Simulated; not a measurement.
**ZrN/AlN/Zr: conductance against the thickness of the layer**

How fast does the current through ZrN/AlN/Zr fall with each added layer? The lower electrode is ZrN rock salt(111), the upper one Zr hcp(0001); the barrier is AlN wurtzite(0001) (whole bilayers). In the first transport cell, after relaxation, the nearest pair of electrode and barrier is Zr–N at 2.17 Å, along the normal, at the lower face and Zr–N at 2.87 Å, along the normal, at the upper one. All share a net of side 3.253 Å, which strains the lower electrode by +0.0 %, the upper one by +0.7 % and the barrier by +3.9 %, against typed lattice constants near PBE's. The first steps treat the bulk electrodes alone.

Method: PBE DFT, plane waves, PAW files, in the first sound run; inputs show where later runs differ.

## 1. Starting point

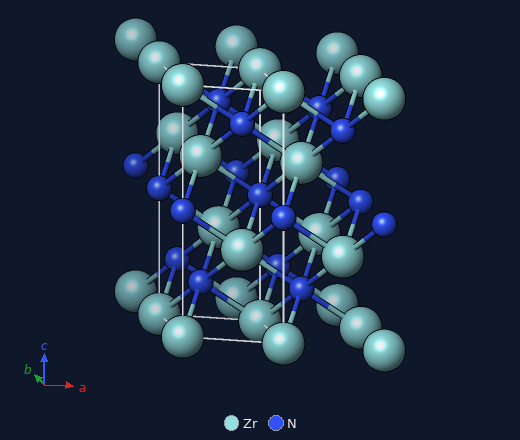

The cell as given, slightly off an axis (zirconium light teal, nitrogen blue). 2×2×1 cells are drawn. Bonds to atoms that aren't drawn are left out. Some periodic images of atoms are drawn too.

## 2. The strained electrode, 6 atoms, electrode ZrN rock salt(111)

The electrode is held to the junction's net and relaxed along the normal; its spacing is used for the ideal lead layers.

The input, input.yaml:

```yaml
crystal:
  lattice:
    - [3.253, 0.0, 0.0]
    - [-1.6265, 2.8171806385, 0.0]
    - [0.0, 0.0, 7.9669042219]
  atoms:
    - { symbol: Zr, position: [0.0, 0.0, 0.0] }
    - { symbol: "N", position: [0.3333333333, 0.6666666667, 0.1666666667] }
    - { symbol: Zr, position: [0.6666666667, 0.3333333333, 0.3333333333] }
    - { symbol: "N", position: [0.0, 0.0, 0.5] }
    - { symbol: Zr, position: [0.3333333333, 0.6666666667, 0.6666666667] }
    - { symbol: "N", position: [0.6666666667, 0.3333333333, 0.8333333333] }
kpoints:
  mp_grid: { grid: [12, 12, 4] }
scf:
  occupations: { method: fermi_dirac, width: 0.1 }
  max_iter: 150
hamiltonian:
  xc: pbe
relax:
  f_tol: 0.01
  max_steps: 40
  cell: { fix: [a, b, angles] }
```

Started as:

```
$ dft run input.yaml --threads 4 --pin off --max-ram 12288MiB --backend cpu --events-out ev --progress --plain --runs-dir out
```

Numbers of over 12 decimals in the logs are rounded to 6 here.

The program printed:

```text
Engine: dft, x86_64-unknown-linux-gnu
Pseudopotentials: kind: paw
Pseudopotential: Zr, paw, valence charge 12, recommended cutoff 420 eV (normal), Zr.paw
Pseudopotential: N, paw, valence charge 5, recommended cutoff 420 eV (normal), N.paw
Functional definition: PBE
  parameter kappa = 0.804
  parameter beta = 0.066725
  exchange = pbe_x(kappa = kappa, mu = beta*pi^2/3)
  correlation = pbe_c(beta = beta)
Crystal: 6 atoms, lattice volume = 73.011 Å³
Basis set: ecut = 420 eV, 1515 PW (Γ), exchange–correlation on 48×48×108 points (8 copies of the dense FFT grid, shifted against one another)
Bands: 32, of which v1, the nominal top of the filled ones, is band 26 counted from 1 (25 counted from 0)
Symmetry: 36 space group operations
Space group: R-3m (ITA 166), of the structure as read, at distance tolerance 4.2e-5 Å
k-points: 69 of 576
Non-local potential: Zr, projectors of the file, l = 0: 3, l = 1: 2, l = 2: 2, l = 3: 2
Non-local potential: N, projectors of the file, l = 0: 2, l = 1: 2, l = 2: 1
PAW form: soft (Blöchl's): semilocal exchange-correlation on the pseudo side does not see the compensation charge
PAW one-centre angular grid: Zr, 590 points (default); XC on 64 Gauss nodes
PAW one-centre angular grid: N, 110 points (default); XC on 64 Gauss nodes
Initial density: superposition of atomic densities (neutral atoms: chi_scale 0, normalization atom), corrected by the library's trained network
Initial wavefunctions: pseudopotential atomic-orbital guess
Functional: x = pbe(κ = 0.804, μ = 0.219515), c = pbe(β = 0.066725)
SCF iter   1: F=—  HF=-13713.970062 eV  |F-HF|=—  |Δ(HF+E_count)|=         —  Δρ=1.22e-3  dr2=1.19e-3  ethr=1.77e-3  ⟨swp⟩=4.6  Hψ=8368  notcnv=0
preconditioner: auto → Kerker (q_TF=auto, 2.570 Å⁻¹)  [metal: Δε(μ)=0.037 eV  Ē_g=17.380 eV  σ=0.100 eV  W_gap=0.09  n_scr=24 (ndim 8)  ℏωp=29.2 eV  f_vac=0.000  D(μ)=1.88/eV (n_scr^D=4)]
SCF iter   2: F=—  HF=-13713.967877 eV  |F-HF|=—  |Δ(HF+E_count)|=   2.19e-3  Δρ=4.34e-4  dr2=8.00e-5  ethr=2.34e-6  ⟨swp⟩=2.0  Hψ=4514  notcnv=0
SCF iter   3: F=—  HF=-13713.967940 eV  |F-HF|=—  |Δ(HF+E_count)|=   6.34e-5  Δρ=2.21e-4  dr2=2.21e-5  ethr=1.57e-7  ⟨swp⟩=2.1  Hψ=3219  notcnv=0
SCF iter   4: F=—  HF=-13713.967955 eV  |F-HF|=—  |Δ(HF+E_count)|=   1.45e-5  Δρ=3.71e-5  dr2=5.25e-7  ethr=4.34e-8  ⟨swp⟩=2.0  Hψ=3732  notcnv=0
SCF iter   5: F=—  HF=-13713.967955 eV  |F-HF|=—  |Δ(HF+E_count)|=   2.63e-7  Δρ=1.12e-5  dr2=1.02e-7  ethr=1.03e-9  ⟨swp⟩=2.0  Hψ=3887  notcnv=0
SCF iter   6: F=-13713.967955 eV  HF=-13713.967955 eV  |F-HF|=3.40e-10  |Δ(HF+E_count)|=   1.07e-8  Δρ=2.47e-6  dr2=2.98e-9  ethr=1.96e-10  ⟨swp⟩=3.7  Hψ=6160  notcnv=0
SCF 1 converged in 6 iterations: F = -13713.967955 eV  dr2 = 2.98e-9
  greatest PAW one-centre occupation: 0.995 electrons in one spin orbital (limit 2), on the Zr atom at site 4 (counted from 0), in its partial waves of l = 0
relax step   1: F+E_penalty+E_count = -13713.96795477 eV  Δ(F+E_penalty+E_count) = +0.000e0 eV  max|allowed force component| = 8.946e-27 eV/Å  Δτ_max = 0.0000 Å  P = -0.841 GPa  Ω = 73.011 Å³  fix = [a, b, alpha, beta, gamma]  reactions: a -0.822, b -0.822 GPa  (6 SCF iters, dr2 threshold 1.00e-7 eV, accepted)
Crystal: 6 atoms, lattice volume = 72.693 Å³
Basis set: ecut = 420 eV, 1443 PW (Γ), exchange–correlation on 48×48×108 points (8 copies of the dense FFT grid, shifted against one another)
Initial density: handed on by an earlier stage of this run
Initial wavefunctions: those handed on with the density
iter 1 solved again at ethr=8.46e-7 eV; its pass at ethr=3.10e-3 eV (dr2=4.31e-4 eV) is discarded
SCF iter   1: F=—  HF=-13713.968717 eV  |F-HF|=—  |Δ(HF+E_count)|=         —  Δρ=6.99e-4  dr2=3.77e-4  ethr=8.46e-7  ⟨swp⟩=2.2  Hψ=10760  notcnv=0
preconditioner: auto → Kerker (q_TF=auto, 2.572 Å⁻¹)  [metal: Δε(μ)=0.047 eV  Ē_g=17.395 eV  σ=0.100 eV  W_gap=0.12  n_scr=24 (ndim 8)  ℏωp=29.2 eV  f_vac=0.000  D(μ)=1.86/eV (n_scr^D=4)]
SCF iter   2: F=—  HF=-13713.968629 eV  |F-HF|=—  |Δ(HF+E_count)|=   8.81e-5  Δρ=1.85e-4  dr2=2.09e-5  ethr=7.39e-7  ⟨swp⟩=2.0  Hψ=3096  notcnv=0
SCF iter   3: F=—  HF=-13713.968626 eV  |F-HF|=—  |Δ(HF+E_count)|=   3.54e-6  Δρ=1.08e-4  dr2=8.00e-6  ethr=4.10e-8  ⟨swp⟩=1.1  Hψ=2212  notcnv=0
SCF iter   4: F=-13713.968623 eV  HF=-13713.968623 eV  |F-HF|=1.15e-8  |Δ(HF+E_count)|=   2.17e-6  Δρ=1.52e-5  dr2=1.18e-7  ethr=1.18e-9  ⟨swp⟩=2.9  Hψ=9002  notcnv=0
SCF 2 converged in 4 iterations: F = -13713.968623 eV  dr2 = 1.18e-7
  greatest PAW one-centre occupation: 0.996 electrons in one spin orbital (limit 2), on the Zr atom at site 4 (counted from 0), in its partial waves of l = 0
relax step   2: F+E_penalty+E_count = -13713.96862345 eV  Δ(F+E_penalty+E_count) = -6.687e-4 eV  max|allowed force component| = 3.571e-26 eV/Å  Δτ_max = 0.0000 Å  P = +0.255 GPa  Ω = 72.693 Å³  energy of the carried Pulay correction = +7.206e-4 eV  fix = [a, b, alpha, beta, gamma]  (4 SCF iters, dr2 threshold 6.00e-7 eV, rejected (line search))
Crystal: 6 atoms, lattice volume = 72.857 Å³
Basis set: ecut = 420 eV, 1467 PW (Γ), exchange–correlation on 48×48×108 points (8 copies of the dense FFT grid, shifted against one another)
iter 1 solved again at ethr=2.25e-7 eV; its pass at ethr=3.10e-3 eV (dr2=1.15e-4 eV) is discarded
SCF iter   1: F=—  HF=-13713.968758 eV  |F-HF|=—  |Δ(HF+E_count)|=         —  Δρ=3.63e-4  dr2=1.00e-4  ethr=2.25e-7  ⟨swp⟩=2.3  Hψ=10534  notcnv=0
preconditioner: auto → Kerker (q_TF=auto, 2.571 Å⁻¹)  [metal: Δε(μ)=0.041 eV  Ē_g=17.383 eV  σ=0.100 eV  W_gap=0.10  n_scr=24 (ndim 8)  ℏωp=29.2 eV  f_vac=0.000  D(μ)=1.87/eV (n_scr^D=4)]
SCF iter   2: F=—  HF=-13713.968736 eV  |F-HF|=—  |Δ(HF+E_count)|=   2.24e-5  Δρ=9.58e-5  dr2=5.01e-6  ethr=1.97e-7  ⟨swp⟩=2.0  Hψ=3096  notcnv=0
SCF iter   3: F=—  HF=-13713.968729 eV  |F-HF|=—  |Δ(HF+E_count)|=   6.80e-6  Δρ=5.48e-5  dr2=1.86e-6  ethr=9.82e-9  ⟨swp⟩=1.1  Hψ=2213  notcnv=0
SCF iter   4: F=—  HF=-13713.968728 eV  |F-HF|=—  |Δ(HF+E_count)|=   4.85e-7  Δρ=7.40e-6  dr2=3.03e-8  ethr=3.65e-9  ⟨swp⟩=2.9  Hψ=4053  notcnv=0
SCF iter   5: F=—  HF=-13713.968728 eV  |F-HF|=—  |Δ(HF+E_count)|=   2.71e-9  Δρ=1.21e-6  dr2=7.88e-10  ethr=5.95e-11  ⟨swp⟩=2.0  Hψ=3282  notcnv=0
SCF iter   6: F=-13713.968728 eV  HF=-13713.968728 eV  |F-HF|=1.46e-11  |Δ(HF+E_count)|=  2.98e-10  Δρ=2.84e-7  dr2=3.83e-11  ethr=1.00e-12  ⟨swp⟩=4.3  Hψ=7871  notcnv=0
SCF 3 converged in 6 iterations: F = -13713.968728 eV  dr2 = 3.83e-11
relax step   3: F+E_penalty+E_count = -13713.96872838 eV  Δ(F+E_penalty+E_count) = -7.736e-4 eV  max|allowed force component| = 6.699e-29 eV/Å  Δτ_max = 0.0000 Å  P = -0.313 GPa  Ω = 72.857 Å³  energy of the carried Pulay correction = +3.486e-4 eV  fix = [a, b, alpha, beta, gamma]  reactions: a -0.468, b -0.468 GPa  (6 SCF iters, accepted)
Initial wavefunctions: pseudopotential atomic-orbital guess (no wavefunctions were taken with the density)
iter 1 solved again at ethr=4.62e-8 eV; its pass at ethr=3.10e-3 eV (dr2=2.35e-5 eV) is discarded
SCF iter   1: F=—  HF=-13713.968339 eV  |F-HF|=—  |Δ(HF+E_count)|=         —  Δρ=1.41e-5  dr2=1.91e-8  ethr=4.62e-8  ⟨swp⟩=3.1  Hψ=15020  notcnv=0
preconditioner: auto → Kerker (q_TF=auto, 2.571 Å⁻¹)  [metal: Δε(μ)=0.041 eV  Ē_g=17.384 eV  σ=0.100 eV  W_gap=0.10  n_scr=24 (ndim 8)  ℏωp=29.2 eV  f_vac=0.000  D(μ)=1.87/eV (n_scr^D=4)]
SCF iter   2: F=—  HF=-13713.968332 eV  |F-HF|=—  |Δ(HF+E_count)|=   7.09e-6  Δρ=7.37e-6  dr2=5.19e-9  ethr=3.75e-11  ⟨swp⟩=2.0  Hψ=3729  notcnv=0
SCF iter   3: F=—  HF=-13713.968332 eV  |F-HF|=—  |Δ(HF+E_count)|=   1.58e-8  Δρ=2.42e-6  dr2=4.81e-10  ethr=1.02e-11  ⟨swp⟩=2.0  Hψ=3050  notcnv=0
SCF iter   4: F=-13713.968332 eV  HF=-13713.968332 eV  |F-HF|=0.00e0  |Δ(HF+E_count)|=   1.93e-9  Δρ=1.28e-7  dr2=5.73e-12  ethr=1.00e-12  ⟨swp⟩=3.0  Hψ=8198  notcnv=0
SCF 4 converged in 4 iterations: F = -13713.968332 eV  dr2 = 5.73e-12
relax step   4: F+E_penalty+E_count = -13713.96833154 eV  Δ(F+E_penalty+E_count) = +3.968e-4 eV  max|allowed force component| = 3.210e-28 eV/Å  Δτ_max = 0.0000 Å  P = -0.320 GPa  Ω = 72.857 Å³  fix = [a, b, alpha, beta, gamma]  reactions: a -0.472, b -0.472 GPa  stress off target by 1.71e-2 GPa on what of the cell is left free  SCF on the basis re-selected at this cell (its energy is not comparable with the rows above)  (4 SCF iters)
basis re-selected at this cell: Δ(F+E_penalty+E_count) = +3.968e-4 eV, ΔP = -0.007 GPa vs the last step (what re-selecting the basis moved, of the pressure what is left beyond the Pulay correction that the steps carried, after the strain that the cell walked since its last selection, with what the two solves' SCF thresholds leave and, on support functions, any second-order correction that the steps lacked; it is no m [...]
SCF converged after 4 iterations
Free energy (F): -13713.968332 eV
Harris-Foulkes:  -13713.968332 eV  (|F-HF|=0.00e0)
Internal energy: -13713.905880 eV  (E = F + TS)
E sigma→0 (E₀):  -13713.937106 eV
Entropy (-TS):   -0.062452 eV (-10.409 meV/atom)
Fermi energy:    17.526016 eV
--- Per-component energies (eV) ---
  E_band       = -85.238801
  E_kinetic    = 1401.162351
  E_local      = -1882.162994  (includes V_loc(G=0)·N_el)
  E_nonlocal   = 369.432024
  E_hartree    = 566.405905
  E_xc         = -672.408802
  E_vxc        = -811.708902  (∫ρ·V_xc dr)
  E_paw        = -9241.189282  (= ΣΔE_a)
  E_vpaw       = -294.773403  (= ΣTr[D̂ρ^β])
  E_aug_tail   = 0.000347  (compensation charges beyond the density's cutoff)
  E_ewald      = -4255.145429
  E_smearing   = -0.062452  (= −TS)
  E_closure    = 0.000000  (closes the sum)
  Σ components = -13713.968332   (vs F -13713.968332, Δ=0.00e0)
--- Forces (eV/Å), atoms counted from 1 ---
  atom   1  Zr     0.00000000     0.00000000     0.00000000
  atom   2  N      0.00000000     0.00000000     0.00000000
  atom   3  Zr     0.00000000    -0.00000000     0.00000000
  atom   4  N      0.00000000     0.00000000     0.00000000
  atom   5  Zr     0.00000000     0.00000000     0.00000000
  atom   6  N     -0.00000000    -0.00000000     0.00000000
  max |Σ_I F_I| component: 6.30e-28 eV/Å
--- Stress (GPa, compression-positive) ---
       -0.472161      -0.000000      -0.000000
        0.000000      -0.472161       0.000000
       -0.000000       0.000000      -0.017095
  P = ⅓ Tr σ = -0.3205 GPa (-3.205 kbar)
--- Relaxed structure (3 steps of the walk, 2 accepted, 1 SCFs on fresh bases) ---
  F+E_penalty+E_count = -13713.96833154 eV   max|allowed force component| = 3.210e-28 eV/Å   (the final SCF, on the basis selected at the relaxed cell)
  cell:  # Å, volume = 72.8569 Å³
    - [3.253000, 0, 0]
    - [-1.626500, 2.817181, 0]
    - [0, 0, 7.950084]
  atoms:
    - { symbol: Zr, position: [0, 0, 0] }
    - { symbol: N, position: [0.333333, 0.666667, 0.166667] }
    - { symbol: Zr, position: [0.666667, 0.333333, 0.333333] }
    - { symbol: N, position: [0, 0, 0.5] }
    - { symbol: Zr, position: [0.333333, 0.666667, 0.666667] }
    - { symbol: N, position: [0.666667, 0.333333, 0.833333] }
```

Wall time 7.7 s (4 threads of Intel Xeon Platinum 8375C at 2.90GHz (Ice Lake), shared host); peak memory 0.54 GiB; 24 s of CPU time.

This run has no spin polarisation although its electron count is odd.

Step by step:

```
step  energy less that of the first step (eV)  largest force component (eV/Å)  pressure (GPa)  volume (Å³)
   1                                   0.0000                          0.0000           -0.84        73.01
   2                                  -0.0007                          0.0000            0.25        72.69
   3                                  -0.0008                          0.0000           -0.31        72.86
  4*                                  -0.0004                          0.0000           -0.32        72.86
```

Relaxation steps marked * repeat the geometry before them on a plane-wave basis chosen anew for their cell, so energy and pressure can jump there. Relaxation step 2 was tried and not accepted.

Forces are held to the 36 operations that the run works with; a distortion that breaks them can't arise in this run.

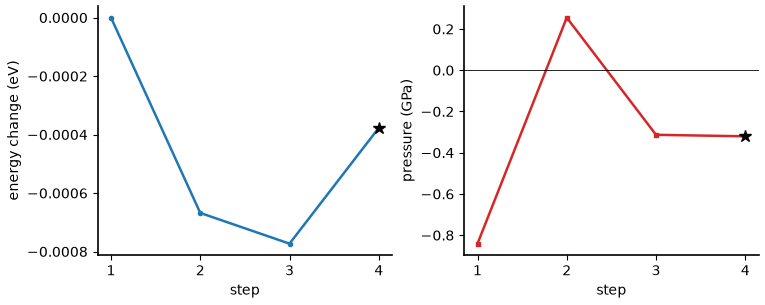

Energy and pressure along the relaxation. Stars mark steps on a basis chosen anew.

```
     cell as run  before  after  change
           a (Å)   3.253  3.253  -0.0 %
           b (Å)   3.253  3.253  -0.0 %
           c (Å)   7.967  7.950  -0.2 %
volume (Å³/atom)   12.17  12.14  -0.2 %
```

Final coordinates:

```xyz
6
Lattice="3.2530 0.0000 0.0000 -1.6265 2.8172 0.0000 0.0000 0.0000 7.9501" Properties=species:S:1:pos:R:3 pbc="T T T"
Zr    0.0000    0.0000    0.0000
N     0.0000    1.8781    1.3250
Zr    1.6265    0.9391    2.6500
N     0.0000    0.0000    3.9750
Zr    0.0000    1.8781    5.3001
N     1.6265    0.9391    6.6251
```

Numbers from this step:

```
free energy  : -13713.9683 eV
Fermi energy : 17.53 eV
pressure     : -0.3205 GPa
```

(Continued in part 2 of 7.)

[Logs are printed without paths, hosts, clocks, repeated set-up lines and the standing remarks that a program may print on its own settings, such as how far it seeks lower states.]

[Hosts, paths, dates, database ids (printed as entryN), source tags and the programs' standing remarks are cut or masked in the printed files.]
